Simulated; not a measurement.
# Molecular dynamics of CH$_{5}$BO$_{2}$ (part 1 of 3)

The run: molecular dynamics of CH$_{5}$BO$_{2}$. Method and program: RKS PBE/def2-SVP.

It belongs to a series of runs on one base structure; here: dynamics from the highest image of the converged band. Figures and captions count atoms from 1; the log counts them from 0 in places.

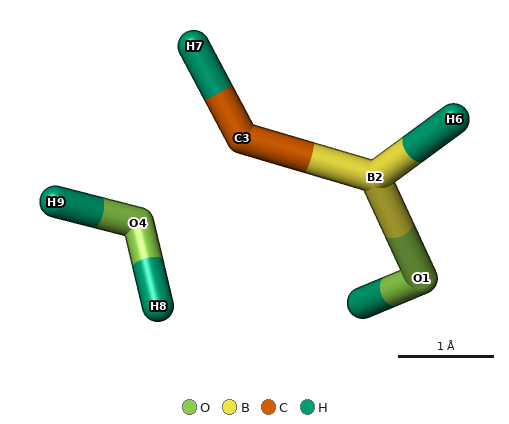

*The input geometry (stick view, seen at a tilt; atoms are numbered from 1 in the order of the input).*

Bond lengths as drawn: B–C 1.47 Å, B–H 1.23 Å, B–O 1.40 Å, C–H 1.10 Å and H–O 0.97 to 0.98 Å.

## Input
```yaml
crystal:
  periodic: [false, false, false]
  atoms:
    - { symbol: O, position_ang: [-1.299173, 1.311279, -0.450185] }
    - { symbol: B, position_ang: [-0.024904, 1.186119, 0.124024] }
    - { symbol: C, position_ang: [0.783778, -0.028395, 0.333619] }
    - { symbol: O, position_ang: [-0.078032, -1.446081, -0.05939] }
    - { symbol: H, position_ang: [-1.815773, 0.490191, -0.375606] }
    - { symbol: H, position_ang: [0.556992, 2.234397, 0.382284] }
    - { symbol: H, position_ang: [1.459382, -0.377973, 1.126473] }
    - { symbol: H, position_ang: [-0.199094, -1.232753, -1.010132] }
    - { symbol: H, position_ang: [0.616824, -2.136783, -0.071086] }
basis:
  gaussian: { orbitals: def2-SVP }
hamiltonian:
  xc: pbe
md:
  timestep: 0.5
  n_steps: 200
  ensemble: nve
  temperature: 300.0
  initial_velocities: maxwell_boltzmann
  seed: 11929
```

Launch command:
```bash
dft run input.yaml --threads 1 --pin off --max-ram 2048MiB --backend cpu --events-out ev --progress --plain --runs-dir out
```

## Log
```
Engine: dft, aarch64-unknown-linux-gnu
Functional definition: PBE
  parameter kappa = 0.804
  parameter beta = 0.06672455060314922
  exchange = pbe_x(kappa = kappa, mu = beta*pi^2/3)
  correlation = pbe_c(beta = beta)
888 factors; their error is unknown
mean field evaluation 1: about -5866.3305 eV, gradient 6.3e1 eV
mean field evaluation 2: about -5822.3402 eV, gradient 1.3e2 eV
mean field evaluation 4: about -5874.8249 eV, gradient 1.3e1 eV
mean field evaluation 8: about -5875.1630 eV, gradient 2.7e-1 eV
mean field evaluation 16: about -5875.1326 eV, gradient 1.6e-4 eV
mean field -5875.13256928 eV, -215.9071396131 hartree, gradient 2.6e-5 eV, S^2 0.000000; 0 other end points of the search recorded, 0 dependent functions left out
the calculation of the forces begins
reference -5875.13260043 eV, -215.9071407580 hartree; 16, 16 occupied and 65, 65 virtual orbitals, 888 factors
md step     0: t =     0.00 fs  T =   300.0 K  F+E_penalty+E_count = -5875.13256928 eV  E_kin = 0.271446 eV  conserved = -5874.86112328 eV  (28 SCF iters)
these checks for a lower state are left out or cut short: starts, cluster_reference, orbital_swaps, neighbouring_geometries, increment
888 factors; their error is unknown
mean field -5875.12378488 eV, -215.9068167925 hartree, gradient 2.2e-5 eV, S^2 0.000000; 0 other end points of the search recorded, 0 dependent functions left out
the calculation of the forces begins
reference -5875.12381605 eV, -215.9068179379 hartree; 16, 16 occupied and 65, 65 virtual orbitals, 888 factors
md step     1: t =     0.50 fs  T =   290.5 K  F+E_penalty+E_count = -5875.12378488 eV  E_kin = 0.262887 eV  conserved = -5874.86089834 eV  (30 SCF iters)
[... from here on the SCF iterations and repeated set-up lines of each step are left out, up to the last step ...]
md step     2: t =     1.00 fs  T =   265.7 K  F+E_penalty+E_count = -5875.10079951 eV  E_kin = 0.240436 eV  conserved = -5874.86036317 eV  (31 SCF iters)
md step     3: t =     1.50 fs  T =   234.5 K  F+E_penalty+E_count = -5875.07188672 eV  E_kin = 0.212139 eV  conserved = -5874.85974723 eV  (30 SCF iters)
md step     4: t =     2.00 fs  T =   207.0 K  F+E_penalty+E_count = -5875.04662181 eV  E_kin = 0.187324 eV  conserved = -5874.85929781 eV  (30 SCF iters)
md step     5: t =     2.50 fs  T =   191.1 K  F+E_penalty+E_count = -5875.03203980 eV  E_kin = 0.172867 eV  conserved = -5874.85917234 eV  (30 SCF iters)
md step     6: t =     3.00 fs  T =   188.8 K  F+E_penalty+E_count = -5875.03017462 eV  E_kin = 0.170802 eV  conserved = -5874.85937234 eV  (31 SCF iters)
md step     7: t =     3.50 fs  T =   196.9 K  F+E_penalty+E_count = -5875.03796796 eV  E_kin = 0.178198 eV  conserved = -5874.85976984 eV  (31 SCF iters)
md step     8: t =     4.00 fs  T =   208.9 K  F+E_penalty+E_count = -5875.04921196 eV  E_kin = 0.189022 eV  conserved = -5874.86018969 eV  (31 SCF iters)
md step     9: t =     4.50 fs  T =   217.5 K  F+E_penalty+E_count = -5875.05729176 eV  E_kin = 0.196808 eV  conserved = -5874.86048366 eV  (31 SCF iters)
md step    10: t =     5.00 fs  T =   217.7 K  F+E_penalty+E_count = -5875.05757099 eV  E_kin = 0.197009 eV  conserved = -5874.86056227 eV  (31 SCF iters)
md step    11: t =     5.50 fs  T =   208.3 K  F+E_penalty+E_count = -5875.04884725 eV  E_kin = 0.188442 eV  conserved = -5874.86040549 eV  (31 SCF iters)
md step    12: t =     6.00 fs  T =   191.8 K  F+E_penalty+E_count = -5875.03364806 eV  E_kin = 0.173574 eV  conserved = -5874.86007425 eV  (30 SCF iters)
md step    13: t =     6.50 fs  T =   174.1 K  F+E_penalty+E_count = -5875.01721873 eV  E_kin = 0.157514 eV  conserved = -5874.85970451 eV  (31 SCF iters)
md step    14: t =     7.00 fs  T =   161.2 K  F+E_penalty+E_count = -5875.00535911 eV  E_kin = 0.145900 eV  conserved = -5874.85945940 eV  (31 SCF iters)
md step    15: t =     7.50 fs  T =   157.4 K  F+E_penalty+E_count = -5875.00189465 eV  E_kin = 0.142445 eV  conserved = -5874.85944989 eV  (30 SCF iters)
md step    16: t =     8.00 fs  T =   162.8 K  F+E_penalty+E_count = -5875.00698089 eV  E_kin = 0.147304 eV  conserved = -5874.85967704 eV  (31 SCF iters)
md step    17: t =     8.50 fs  T =   173.6 K  F+E_penalty+E_count = -5875.01711392 eV  E_kin = 0.157085 eV  conserved = -5874.86002892 eV  (31 SCF iters)
md step    18: t =     9.00 fs  T =   184.1 K  F+E_penalty+E_count = -5875.02688422 eV  E_kin = 0.166554 eV  conserved = -5874.86032978 eV  (29 SCF iters)
md step    19: t =     9.50 fs  T =   189.3 K  F+E_penalty+E_count = -5875.03168589 eV  E_kin = 0.171260 eV  conserved = -5874.86042590 eV  (31 SCF iters)
md step    20: t =    10.00 fs  T =   187.6 K  F+E_penalty+E_count = -5875.03004486 eV  E_kin = 0.169770 eV  conserved = -5874.86027462 eV  (31 SCF iters)
md step    21: t =    10.50 fs  T =   181.5 K  F+E_penalty+E_count = -5875.02422842 eV  E_kin = 0.164248 eV  conserved = -5874.85998056 eV  (31 SCF iters)
md step    22: t =    11.00 fs  T =   175.6 K  F+E_penalty+E_count = -5875.01865406 eV  E_kin = 0.158923 eV  conserved = -5874.85973146 eV  (31 SCF iters)
md step    23: t =    11.50 fs  T =   174.0 K  F+E_penalty+E_count = -5875.01707197 eV  E_kin = 0.157401 eV  conserved = -5874.85967095 eV  (31 SCF iters)
md step    24: t =    12.00 fs  T =   177.5 K  F+E_penalty+E_count = -5875.02040268 eV  E_kin = 0.160594 eV  conserved = -5874.85980848 eV  (31 SCF iters)
md step    25: t =    12.50 fs  T =   184.0 K  F+E_penalty+E_count = -5875.02655745 eV  E_kin = 0.166521 eV  conserved = -5874.86003663 eV  (31 SCF iters)
md step    26: t =    13.00 fs  T =   189.9 K  F+E_penalty+E_count = -5875.03203018 eV  E_kin = 0.171812 eV  conserved = -5874.86021863 eV  (30 SCF iters)
md step    27: t =    13.50 fs  T =   192.0 K  F+E_penalty+E_count = -5875.03399436 eV  E_kin = 0.173732 eV  conserved = -5874.86026284 eV  (31 SCF iters)
md step    28: t =    14.00 fs  T =   189.6 K  F+E_penalty+E_count = -5875.03174885 eV  E_kin = 0.171597 eV  conserved = -5874.86015223 eV  (30 SCF iters)
md step    29: t =    14.50 fs  T =   184.6 K  F+E_penalty+E_count = -5875.02700259 eV  E_kin = 0.167058 eV  conserved = -5874.85994445 eV  (30 SCF iters)
md step    30: t =    15.00 fs  T =   180.4 K  F+E_penalty+E_count = -5875.02296321 eV  E_kin = 0.163206 eV  conserved = -5874.85975715 eV  (31 SCF iters)
md step    31: t =    15.50 fs  T =   179.9 K  F+E_penalty+E_count = -5875.02251655 eV  E_kin = 0.162800 eV  conserved = -5874.85971696 eV  (31 SCF iters)
md step    32: t =    16.00 fs  T =   183.9 K  F+E_penalty+E_count = -5875.02631605 eV  E_kin = 0.166440 eV  conserved = -5874.85987586 eV  (31 SCF iters)
md step    33: t =    16.50 fs  T =   190.0 K  F+E_penalty+E_count = -5875.03203908 eV  E_kin = 0.171888 eV  conserved = -5874.86015156 eV  (31 SCF iters)
md step    34: t =    17.00 fs  T =   193.7 K  F+E_penalty+E_count = -5875.03564235 eV  E_kin = 0.175277 eV  conserved = -5874.86036541 eV  (31 SCF iters)
md step    35: t =    17.50 fs  T =   191.9 K  F+E_penalty+E_count = -5875.03402461 eV  E_kin = 0.173659 eV  conserved = -5874.86036587 eV  (31 SCF iters)
md step    36: t =    18.00 fs  T =   184.7 K  F+E_penalty+E_count = -5875.02728074 eV  E_kin = 0.167144 eV  conserved = -5874.86013721 eV  (31 SCF iters)
md step    37: t =    18.50 fs  T =   175.9 K  F+E_penalty+E_count = -5875.01895567 eV  E_kin = 0.159152 eV  conserved = -5874.85980332 eV  (29 SCF iters)
md step    38: t =    19.00 fs  T =   170.9 K  F+E_penalty+E_count = -5875.01419896 eV  E_kin = 0.154658 eV  conserved = -5874.85954114 eV  (31 SCF iters)
md step    39: t =    19.50 fs  T =   174.2 K  F+E_penalty+E_count = -5875.01706449 eV  E_kin = 0.157581 eV  conserved = -5874.85948377 eV  (31 SCF iters)
md step    40: t =    20.00 fs  T =   186.5 K  F+E_penalty+E_count = -5875.02842576 eV  E_kin = 0.168758 eV  conserved = -5874.85966739 eV  (31 SCF iters)
md step    41: t =    20.50 fs  T =   204.9 K  F+E_penalty+E_count = -5875.04538076 eV  E_kin = 0.185359 eV  conserved = -5874.86002225 eV  (31 SCF iters)
md step    42: t =    21.00 fs  T =   223.2 K  F+E_penalty+E_count = -5875.06232073 eV  E_kin = 0.201918 eV  conserved = -5874.86040295 eV  (31 SCF iters)
md step    43: t =    21.50 fs  T =   234.9 K  F+E_penalty+E_count = -5875.07319071 eV  E_kin = 0.212537 eV  conserved = -5874.86065420 eV  (31 SCF iters)
md step    44: t =    22.00 fs  T =   235.7 K  F+E_penalty+E_count = -5875.07393337 eV  E_kin = 0.213257 eV  conserved = -5874.86067636 eV  (31 SCF iters)
md step    45: t =    22.50 fs  T =   225.1 K  F+E_penalty+E_count = -5875.06409760 eV  E_kin = 0.203644 eV  conserved = -5874.86045371 eV  (31 SCF iters)
md step    46: t =    23.00 fs  T =   206.8 K  F+E_penalty+E_count = -5875.04713301 eV  E_kin = 0.187086 eV  conserved = -5874.86004707 eV  (30 SCF iters)
md step    47: t =    23.50 fs  T =   187.7 K  F+E_penalty+E_count = -5875.02941599 eV  E_kin = 0.169834 eV  conserved = -5874.85958236 eV  (30 SCF iters)
md step    48: t =    24.00 fs  T =   175.7 K  F+E_penalty+E_count = -5875.01820833 eV  E_kin = 0.158976 eV  conserved = -5874.85923283 eV  (31 SCF iters)
md step    49: t =    24.50 fs  T =   176.5 K  F+E_penalty+E_count = -5875.01890862 eV  E_kin = 0.159742 eV  conserved = -5874.85916664 eV  (31 SCF iters)
md step    50: t =    25.00 fs  T =   191.2 K  F+E_penalty+E_count = -5875.03246575 eV  E_kin = 0.173007 eV  conserved = -5874.85945831 eV  (31 SCF iters)
md step    51: t =    25.50 fs  T =   214.7 K  F+E_penalty+E_count = -5875.05429667 eV  E_kin = 0.194275 eV  conserved = -5874.86002124 eV  (31 SCF iters)
md step    52: t =    26.00 fs  T =   237.7 K  F+E_penalty+E_count = -5875.07567884 eV  E_kin = 0.215052 eV  conserved = -5874.86062660 eV  (31 SCF iters)
md step    53: t =    26.50 fs  T =   250.1 K  F+E_penalty+E_count = -5875.08730464 eV  E_kin = 0.226301 eV  conserved = -5874.86100377 eV  (31 SCF iters)
md step    54: t =    27.00 fs  T =   245.9 K  F+E_penalty+E_count = -5875.08345963 eV  E_kin = 0.222497 eV  conserved = -5874.86096296 eV  (31 SCF iters)
md step    55: t =    27.50 fs  T =   225.9 K  F+E_penalty+E_count = -5875.06493009 eV  E_kin = 0.204443 eV  conserved = -5874.86048712 eV  (31 SCF iters)
md step    56: t =    28.00 fs  T =   198.3 K  F+E_penalty+E_count = -5875.03919219 eV  E_kin = 0.179425 eV  conserved = -5874.85976737 eV  (28 SCF iters)
md step    57: t =    28.50 fs  T =   174.9 K  F+E_penalty+E_count = -5875.01739643 eV  E_kin = 0.158255 eV  conserved = -5874.85914140 eV  (31 SCF iters)
md step    58: t =    29.00 fs  T =   166.1 K  F+E_penalty+E_count = -5875.00919004 eV  E_kin = 0.150270 eV  conserved = -5874.85892019 eV  (30 SCF iters)
md step    59: t =    29.50 fs  T =   175.5 K  F+E_penalty+E_count = -5875.01801106 eV  E_kin = 0.158813 eV  conserved = -5874.85919779 eV  (30 SCF iters)
md step    60: t =    30.00 fs  T =   198.8 K  F+E_penalty+E_count = -5875.03964611 eV  E_kin = 0.179846 eV  conserved = -5874.85980010 eV  (30 SCF iters)
md step    61: t =    30.50 fs  T =   225.9 K  F+E_penalty+E_count = -5875.06481120 eV  E_kin = 0.204396 eV  conserved = -5874.86041475 eV  (30 SCF iters)
md step    62: t =    31.00 fs  T =   246.6 K  F+E_penalty+E_count = -5875.08388812 eV  E_kin = 0.223111 eV  conserved = -5874.86077717 eV  (29 SCF iters)
md step    63: t =    31.50 fs  T =   254.5 K  F+E_penalty+E_count = -5875.09105138 eV  E_kin = 0.230276 eV  conserved = -5874.86077551 eV  (29 SCF iters)
md step    64: t =    32.00 fs  T =   249.4 K  F+E_penalty+E_count = -5875.08611828 eV  E_kin = 0.225666 eV  conserved = -5874.86045194 eV  (30 SCF iters)
md step    65: t =    32.50 fs  T =   236.5 K  F+E_penalty+E_count = -5875.07397368 eV  E_kin = 0.214016 eV  conserved = -5874.85995790 eV  (30 SCF iters)
md step    66: t =    33.00 fs  T =   224.0 K  F+E_penalty+E_count = -5875.06221123 eV  E_kin = 0.202711 eV  conserved = -5874.85950067 eV  (29 SCF iters)
md step    67: t =    33.50 fs  T =   219.5 K  F+E_penalty+E_count = -5875.05788423 eV  E_kin = 0.198612 eV  conserved = -5874.85927219 eV  (31 SCF iters)
md step    68: t =    34.00 fs  T =   226.7 K  F+E_penalty+E_count = -5875.06452306 eV  E_kin = 0.205157 eV  conserved = -5874.85936572 eV  (29 SCF iters)
md step    69: t =    34.50 fs  T =   244.2 K  F+E_penalty+E_count = -5875.08069763 eV  E_kin = 0.220970 eV  conserved = -5874.85972740 eV  (30 SCF iters)
md step    70: t =    35.00 fs  T =   266.0 K  F+E_penalty+E_count = -5875.10083984 eV  E_kin = 0.240654 eV  conserved = -5874.86018580 eV  (29 SCF iters)
md step    71: t =    35.50 fs  T =   284.4 K  F+E_penalty+E_count = -5875.11787795 eV  E_kin = 0.257337 eV  conserved = -5874.86054070 eV  (30 SCF iters)
md step    72: t =    36.00 fs  T =   293.6 K  F+E_penalty+E_count = -5875.12633878 eV  E_kin = 0.265686 eV  conserved = -5874.86065325 eV  (30 SCF iters)
md step    73: t =    36.50 fs  T =   291.8 K  F+E_penalty+E_count = -5875.12452275 eV  E_kin = 0.264026 eV  conserved = -5874.86049696 eV  (30 SCF iters)
md step    74: t =    37.00 fs  T =   281.6 K  F+E_penalty+E_count = -5875.11492301 eV  E_kin = 0.254759 eV  conserved = -5874.86016410 eV  (29 SCF iters)
md step    75: t =    37.50 fs  T =   268.6 K  F+E_penalty+E_count = -5875.10280846 eV  E_kin = 0.242993 eV  conserved = -5874.85981590 eV  (29 SCF iters)
md step    76: t =    38.00 fs  T =   258.8 K  F+E_penalty+E_count = -5875.09373178 eV  E_kin = 0.234135 eV  conserved = -5874.85959668 eV  (31 SCF iters)
md step    77: t =    38.50 fs  T =   256.1 K  F+E_penalty+E_count = -5875.09127556 eV  E_kin = 0.231710 eV  conserved = -5874.85956556 eV  (31 SCF iters)
md step    78: t =    39.00 fs  T =   261.2 K  F+E_penalty+E_count = -5875.09605570 eV  E_kin = 0.236355 eV  conserved = -5874.85970106 eV  (30 SCF iters)
md step    79: t =    39.50 fs  T =   271.9 K  F+E_penalty+E_count = -5875.10598619 eV  E_kin = 0.246042 eV  conserved = -5874.85994412 eV  (29 SCF iters)
md step    80: t =    40.00 fs  T =   284.0 K  F+E_penalty+E_count = -5875.11722476 eV  E_kin = 0.257010 eV  conserved = -5874.86021506 eV  (29 SCF iters)
md step    81: t =    40.50 fs  T =   293.0 K  F+E_penalty+E_count = -5875.12549899 eV  E_kin = 0.265089 eV  conserved = -5874.86040951 eV  (29 SCF iters)
md step    82: t =    41.00 fs  T =   295.4 K  F+E_penalty+E_count = -5875.12775361 eV  E_kin = 0.267324 eV  conserved = -5874.86043001 eV  (29 SCF iters)
md step    83: t =    41.50 fs  T =   291.1 K  F+E_penalty+E_count = -5875.12360744 eV  E_kin = 0.263354 eV  conserved = -5874.86025298 eV  (29 SCF iters)
md step    84: t =    42.00 fs  T =   282.6 K  F+E_penalty+E_count = -5875.11566386 eV  E_kin = 0.255697 eV  conserved = -5874.85996642 eV  (29 SCF iters)
md step    85: t =    42.50 fs  T =   274.6 K  F+E_penalty+E_count = -5875.10816193 eV  E_kin = 0.248433 eV  conserved = -5874.85972895 eV  (29 SCF iters)
md step    86: t =    43.00 fs  T =   270.7 K  F+E_penalty+E_count = -5875.10461036 eV  E_kin = 0.244944 eV  conserved = -5874.85966679 eV  (29 SCF iters)
md step    87: t =    43.50 fs  T =   272.0 K  F+E_penalty+E_count = -5875.10590915 eV  E_kin = 0.246117 eV  conserved = -5874.85979181 eV  (28 SCF iters)
md step    88: t =    44.00 fs  T =   276.5 K  F+E_penalty+E_count = -5875.11016785 eV  E_kin = 0.250165 eV  conserved = -5874.86000242 eV  (29 SCF iters)
md step    89: t =    44.50 fs  T =   280.8 K  F+E_penalty+E_count = -5875.11421948 eV  E_kin = 0.254062 eV  conserved = -5874.86015716 eV  (28 SCF iters)
```

Time and hardware: the PBE/def2-SVP dynamics run behind this (9 atoms in its input) took 5.3 min on one thread of Arm Neoverse V2, with a peak memory of 0.13 GiB. The host was shared, and the program was a development build.
